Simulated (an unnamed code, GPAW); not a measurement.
# STM contrast on a 8-layer slab of Pt(111), part 2 of 3

Aim: Tersoff-Hamann images of a 8-layer slab of Pt(111) at several biases.

GPAW 26.7.0 and the unnamed code; unnamed-code plane waves; slab in vacuum with a dipole correction, relaxation; PAW set soft_1 (the session's first sound run).

So far: Set-up; Relaxing the atoms.

**2. Relaxing the atoms (continued)**

The valence density, planar mean oscillates, so the rows of the table below give means over windows of 2.36 Å about each position, cut where the curve ends. Its maxima inside the range that stand out by 2 % of the span (Å: e/Å³): 8.0: 2.31, 10.3: 2.32, 12.5: 2.34, 14.7: 2.32, 17.1: 2.33, 19.5: 2.33, 21.8: 2.31, 24.2: 2.29. Its minima: 9.1: 0.324, 11.4: 0.326, 13.7: 0.328, 15.9: 0.294, 18.3: 0.296, 20.6: 0.297, 23.0: 0.291.

Valence density, planar mean against z; means over each step:

| z (Å) | valence density, planar mean (e/Å³) |
| --- | --- |
| 3.54 | 4.7e-5 |
| 5.90 | 0.0421 |
| 8.26 | 1.16 |
| 10.62 | 1.17 |
| 12.98 | 1.18 |
| 15.34 | 1.16 |
| 17.70 | 1.16 |
| 20.06 | 1.16 |
| 22.42 | 1.15 |
| 24.78 | 0.985 |
| 27.14 | 0.00274 |
| 29.50 | 3.3e-6 |

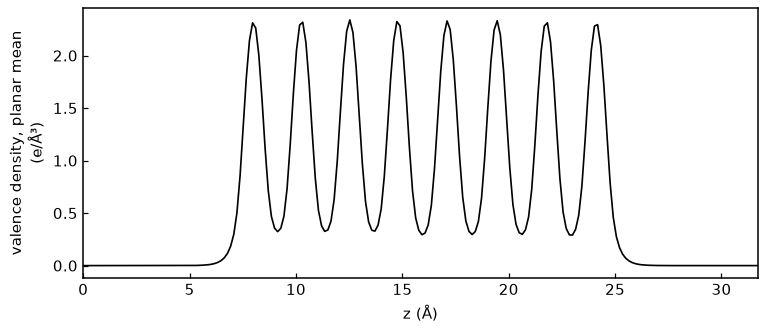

Valence density, planar mean, plotted against z.

The relaxation lowered the energy of the cell by 0.0594 eV.

**3. The slab's potential**

The work function is the vacuum plateau of the electrostatic potential less the Fermi level; a dipole layer lets the two faces have plateaus of their own.

This step: GPAW, PAW setups; slab in vacuum (GPAW 26.7.0).

File run.py:

```python
import json
import numpy as np
from ase import Atoms
from ase.dft.stm import STM
from gpaw import GPAW, PW

slab = Atoms(
    ['Pt', 'Pt', 'Pt', 'Pt', 'Pt', 'Pt', 'Pt', 'Pt'],
    positions=[
        [2.77186, 1.60033, 8.00000],
        [0.00000, 0.00000, 10.26321],
        [1.38593, 0.80017, 12.52643],
        [2.77186, 1.60033, 14.78964],
        [0.00000, -0.00000, 17.12015],
        [1.38593, 0.80017, 19.44422],
        [2.77186, 1.60033, 21.76572],
        [0.00000, -0.00000, 24.11387]],
    cell=[[2.77186, 0.0, 0.0], [1.38593, 2.4005, 0.0], [0.0, 0.0, 31.84249]],
    pbc=[True, True, False])

slab.calc = GPAW(mode=PW(400), xc='PBE', kpts={'size': (13, 13, 1), 'gamma': True},
                 occupations={'name': 'fermi-dirac', 'width': 0.1}, nbands='160%',
                 convergence={'density': 1e-05}, maxiter=200,
                 poissonsolver={'dipolelayer': 'xy'},
                 symmetry={'tolerance': 1e-3}, txt='slab.txt')
result = {}
energy = slab.get_potential_energy()
fermi = slab.calc.get_fermi_level()
v = slab.calc.get_electrostatic_potential().mean((0, 1)) - fermi
n = slab.calc.get_pseudo_density().mean((0, 1))
L = slab.cell[2, 2]
z = np.arange(len(v)) * L / len(v)
low, high = slab.positions[:, 2].min(), slab.positions[:, 2].max()
below, above = np.interp([low - 5.8, high + 5.8], z, v)
slopes = [np.interp(x, z, np.gradient(v, z)) for x in (low - 5.8, high + 5.8)]
eps = np.array([[slab.calc.get_eigenvalues(k, s) for k in range(len(slab.calc.get_ibz_k_points()))]
                for s in range(slab.calc.get_number_of_spins())]) - fermi
top, bottom = eps[eps < 0].max(), eps[eps > 0].min()
dipole = slab.get_dipole_moment()[2]
print(f'energy {energy:.4f} eV, Fermi level {fermi:.4f} eV, dipole {dipole:.5f} e A')
print(f'potential 5.8 A off the faces, from the Fermi level: lower {below:.4f} eV, upper {above:.4f} eV')
print(f'slope of the potential there: lower {slopes[0]:.5f}, upper {slopes[1]:.5f} eV/A')
print(f'nearest levels on the mesh: {top:.4f} and {bottom:.4f} eV')
print('magnetic moment', round(slab.get_magnetic_moment(), 3))
result.update(energy=energy, fermi=fermi, dipole=dipole, below=below, above=above, slopes=slopes, edges=[top, bottom],
              z=z.tolist(), v=v.tolist(), n=n.tolist(), positions=slab.positions.tolist(),
              forces=slab.get_forces(apply_constraint=False).tolist(), moments=slab.get_magnetic_moments().tolist())

# Images need the states of the whole zone, up to time reversal
slab.calc = slab.calc.fixed_density(symmetry={'point_group': False}, txt='states.txt', nbands='250%',
                                    convergence={'bands': 'CBM+1.8'})
stm = STM(slab)
result['stm'] = []
for bias in [-2.0, -1.0, 1.5]:
    height = high + 3.0
    current = stm.get_averaged_current(bias, height)
    x, y, h = stm.scan(bias, current)
    i, f = divmod(height / L * stm.ldos.shape[2], 1)
    I = abs((1 - f) * stm.ldos[:, :, int(i)] + f * stm.ldos[:, :, int(i) + 1])
    print(f'bias {bias} V: mean current at 3.0 A {current:.4e}, corrugation {np.ptp(h):.4f} A')
    result['stm'].append(dict(bias=bias, current=current, h=(h - high).tolist(), I=I.tolist()))
json.dump(result, open('result.json', 'w'))
```

On the command line:

```bash
> OMP_NUM_THREADS=1 OPENBLAS_NUM_THREADS=1 python run.py
```

Numbers of over 12 decimals in the logs are rounded to 6 here.

The log of the run:

```text
energy -49.9755 eV, Fermi level 4.4309 eV, dipole -0.00168 e A
potential 5.8 A off the faces, from the Fermi level: lower 5.6200 eV, upper 5.6726 eV
slope of the potential there: lower -0.00004, upper 0.00031 eV/A
nearest levels on the mesh: -0.0037 and 0.0014 eV
magnetic moment 0.0
bias -2.0 V: mean current at 3.0 A 2.4812e-04, corrugation 0.1160 A
bias -1.0 V: mean current at 3.0 A 1.3793e-04, corrugation 0.1623 A
bias 1.5 V: mean current at 3.0 A 2.8574e-04, corrugation 0.1030 A
```

This step gave:

```
dipole along the normal                    : -0.001676 e·Å
levels nearest the Fermi level on the mesh : -0.003749, 0.001430 eV from the Fermi level
upper work function                        : 5.673 eV
lower work function                        : 5.620 eV
corrugation -2                             : 0.1160 Å
corrugation -1                             : 0.1623 Å
corrugation 1.5                            : 0.1030 Å
```

The electrostatic potential energy of an electron (without an applied field's), less the Fermi level, planar mean oscillates, so the rows of the table below give means over windows of 2.27 Å about each position, cut where the curve ends. Its maxima inside the range that stand out by 2 % of the span (Å: eV): 9.1: -0.295, 11.4: -0.523, 13.6: -0.502, 15.9: 0.0871, 18.3: 0.0796, 20.6: 0.0688, 23.0: 0.535. Its minima: 8.0: -26.9, 10.3: -27.1, 12.6: -27.1, 14.8: -27.0, 17.1: -27.1, 19.5: -26.9, 21.8: -27.1, 24.2: -26.8.

The electrostatic potential energy of an electron (without an applied field's), less the Fermi level, planar mean by z; means over each step:

| z (Å) | electrostatic potential energy of an electron (without an applied field's), less the Fermi level, planar mean (eV) |
| --- | --- |
| 1.14 | 5.62 |
| 3.41 | 5.62 |
| 5.68 | 5.21 |
| 7.95 | -11.4 |
| 10.22 | -12.1 |
| 12.49 | -12.1 |
| 14.76 | -12.0 |
| 17.03 | -11.9 |
| 19.30 | -11.9 |
| 21.57 | -11.8 |
| 23.84 | -11.4 |
| 26.11 | 4.59 |
| 28.38 | 5.67 |
| 30.65 | 5.67 |

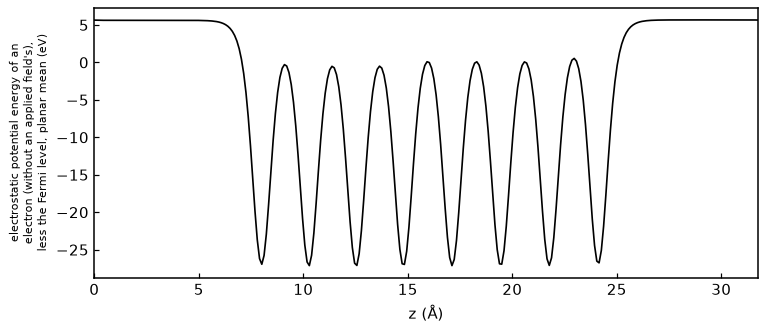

Electrostatic potential energy of an electron (without an applied field's), less the Fermi level, planar mean, plotted against z.

The pseudo valence density, planar mean oscillates, so the rows of the table below give means over windows of 2.38 Å about each position, cut where the curve ends. Its maxima inside the range that stand out by 2 % of the span (Å: e/Å³): 8.0: 2.39, 10.2: 2.34, 12.6: 2.41, 14.7: 2.38, 17.1: 2.42, 19.5: 2.39, 21.7: 2.30, 24.0: 2.34. Its minima: 9.1: 0.323, 11.5: 0.329, 13.6: 0.321, 16.0: 0.297, 18.2: 0.302, 20.6: 0.294, 23.0: 0.284.

The pseudo valence density, planar mean by z; means over each step:

| z (Å) | pseudo valence density, planar mean (e/Å³) |
| --- | --- |
| 3.57 | 5.4e-5 |
| 5.95 | 0.0494 |
| 8.33 | 1.03 |
| 10.71 | 1.04 |
| 13.09 | 1.05 |
| 15.47 | 1.03 |
| 17.85 | 1.04 |
| 20.23 | 1.04 |
| 22.61 | 1.03 |
| 24.99 | 0.769 |
| 27.37 | 0.00149 |
| 29.75 | 0 |

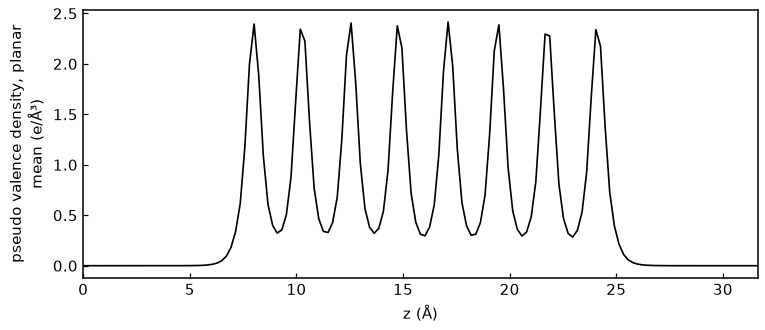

Pseudo valence density, planar mean against z.

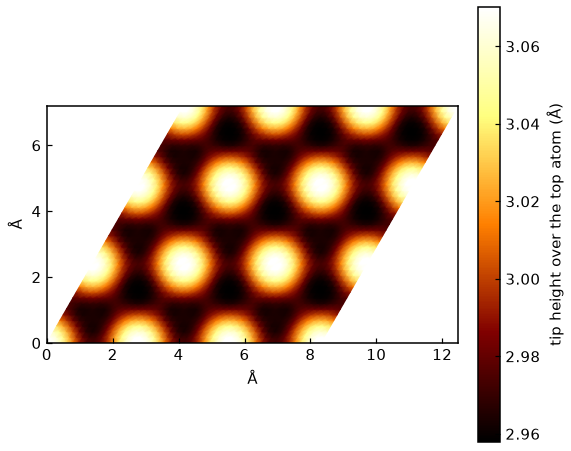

Tip height over the top atom over a1 and a2. Sample bias -2 V, constant current at the mean current 3.0 Å over the top atom. The cell is repeated, with its origin at the lower left corner.

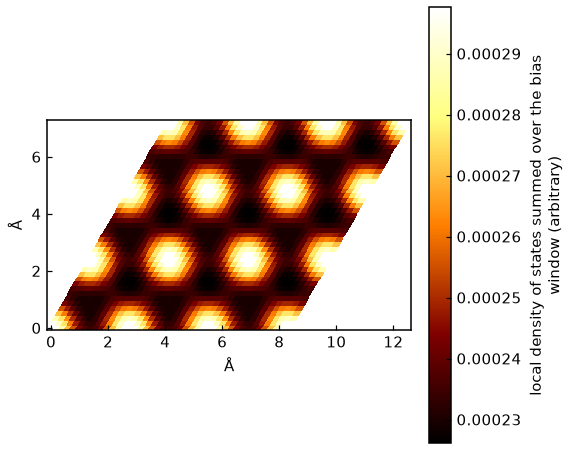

Local density of states summed over the bias window over a1 and a2. Sample bias -2 V, constant height 3.0 Å over the top atom. The cell is repeated, with its origin at the lower left corner.

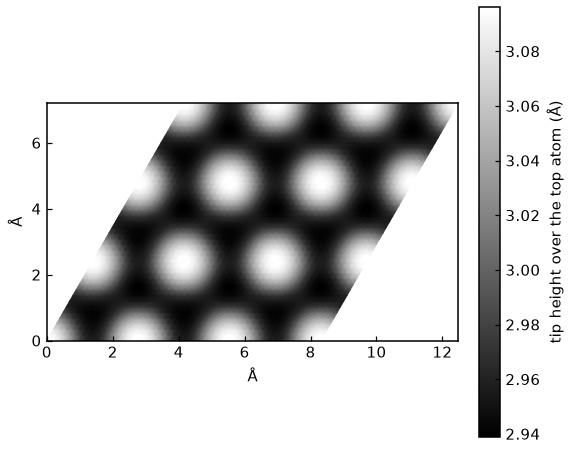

Tip height over the top atom over a1 and a2. Sample bias -1 V, constant current at the mean current 3.0 Å over the top atom. The cell is repeated, with its origin at the lower left corner.

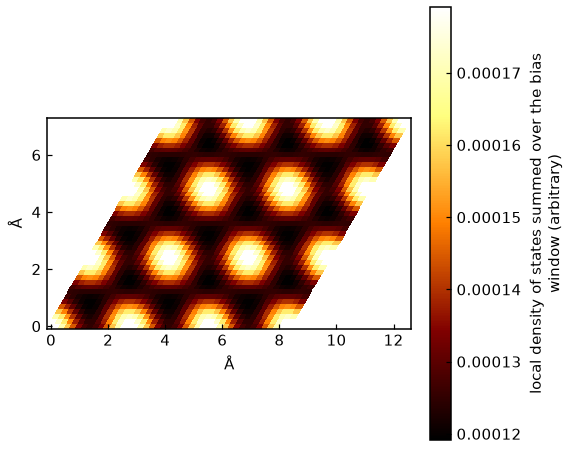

Local density of states summed over the bias window over a1 and a2. Sample bias -1 V, constant height 3.0 Å over the top atom. The cell is repeated, with its origin at the lower left corner.

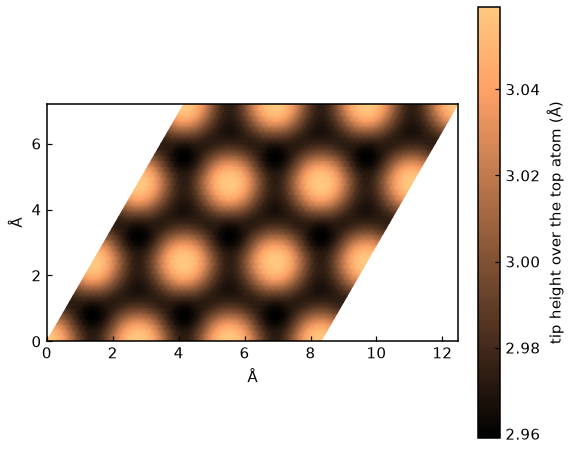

Tip height over the top atom over a1 and a2. Sample bias 1.5 V, constant current at the mean current 3.0 Å over the top atom. The cell is repeated, with its origin at the lower left corner.

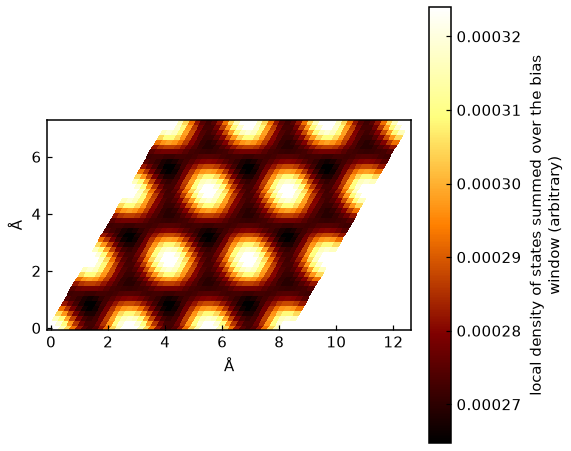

Local density of states summed over the bias window over a1 and a2. Sample bias 1.5 V, constant height 3.0 Å over the top atom. The cell is repeated, with its origin at the lower left corner.

Force by atom:

| atom | x (eV/Å) | y (eV/Å) | z (eV/Å) | size |
| --- | --- | --- | --- | --- |
| Pt1 | 0.000 | 0.000 | -0.540 | 0.540 |
| Pt2 | 0.000 | 0.000 | 0.186 | 0.186 |
| Pt3 | 0.000 | 0.000 | -0.021 | 0.021 |
| Pt4 | 0.000 | 0.000 | 0.384 | 0.384 |
| Pt5 | 0.000 | 0.000 | -0.001 | 0.001 |
| Pt6 | 0.000 | 0.000 | 0.000 | 0.000 |
| Pt7 | 0.000 | 0.000 | 0.008 | 0.008 |
| Pt8 | 0.000 | 0.000 | -0.015 | 0.015 |

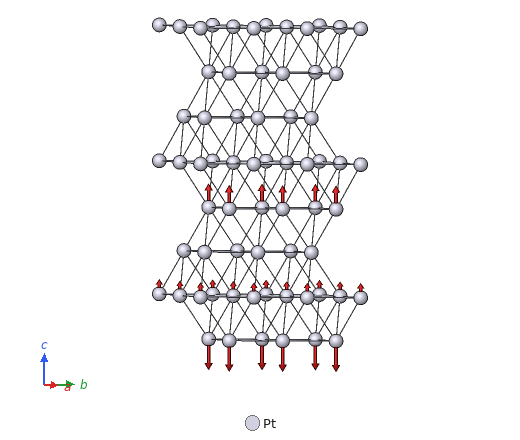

Force as arrows, the longest 0.540 eV/Å. 2×3×1 cells are drawn. Some periodic images of atoms are drawn too.

The potential is flat to 3.1e-4 eV/Å where it is read, so the vacuum is wide enough. The geometry is the other program's minimum; here the largest force on a free atom is 0.015 eV/Å.

(Continued in part 3 of 3.)

[Logs are printed without paths, hosts, clocks, repeated set-up lines and the standing remarks that a program may print on its own settings, such as how far it seeks lower states.]

[Hosts, paths, dates, database ids (printed as entryN), source tags and the programs' standing remarks are cut or masked in the printed files.]
